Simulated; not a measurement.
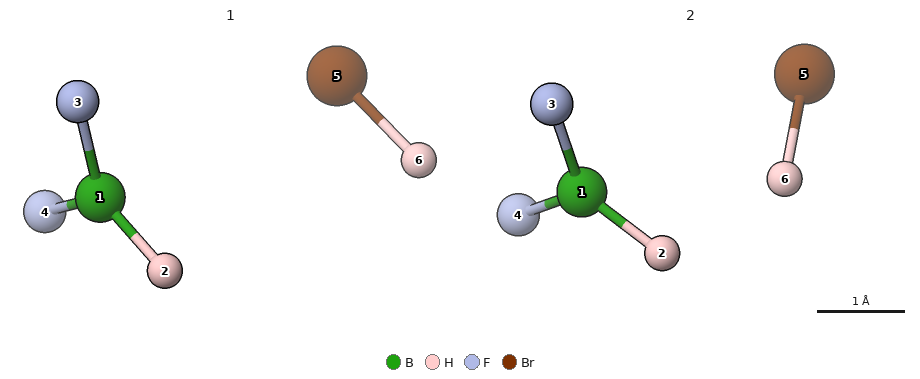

Two geometries of BH₂BrF₂, drawn at one scale. One is the start of a relaxation, the other its converged end. A ball-and-stick model, seen at a tilt.

Theory: RKS PBE/def2-SVPD. Settings: no spin polarisation; force threshold 0.03 eV/Å; at most 50 steps.

Question: Which of the two is the end point?

Answer: Structure 1 is the relaxed one. The run was meant to prepare an end point of a later path (reaction) calculation, from a guessed geometry; whether the relaxed structure still is that end point isn't judged here. After 13 accepted moves (18 points after the start) the energy has fallen by 13.9 kJ/mol. Largest force component: 1.3 eV/Å at the start, 0.0052 eV/Å at the end. The line search rejected the trial steps at points 2, 3, 11, 14, 17 of the run, counted from 0. The largest move after the best rigid fit is that of H6, 1.17 Å. Largest moves by element: H 1.17 Å, B 0.27 Å, F 0.17 Å, Br 0.09 Å. Among the contacts that change: Br5–H6 1.506 → 1.437 Å, B1–H2 1.199 → 1.205 Å, B1–F3 1.326 → 1.332 Å. The run took 17 s on 4 threads of AMD EPYC 7B13 (Zen 3), on a shared host, peak memory 0.18 GiB.
